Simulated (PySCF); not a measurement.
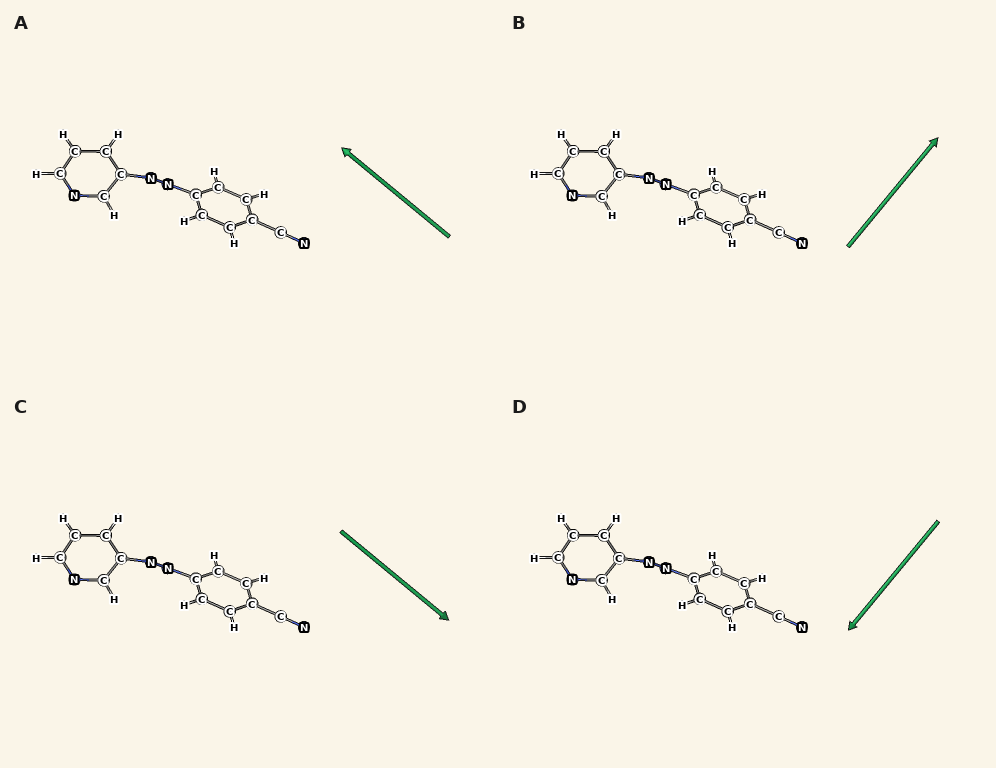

The same molecule four times, each with an arrow. The geometry was computed by an optimisation with GFN2-xTB. No frequency run is at hand to confirm it as a minimum. Properties computed with B97-D/pcSseg-1, gas phase (PySCF 2.14.0).

Which arrow points along the dipole moment, from the negative to the positive end?

A. The dipole moment is 4.64 D.

Time and hardware: the B97-D/pcSseg-1 NMR shielding run behind this (24 atoms in its input) needed 33 s of wall time on one thread of Arm Neoverse N1, with a peak memory of 0.54 GiB. The host was shared with other jobs.
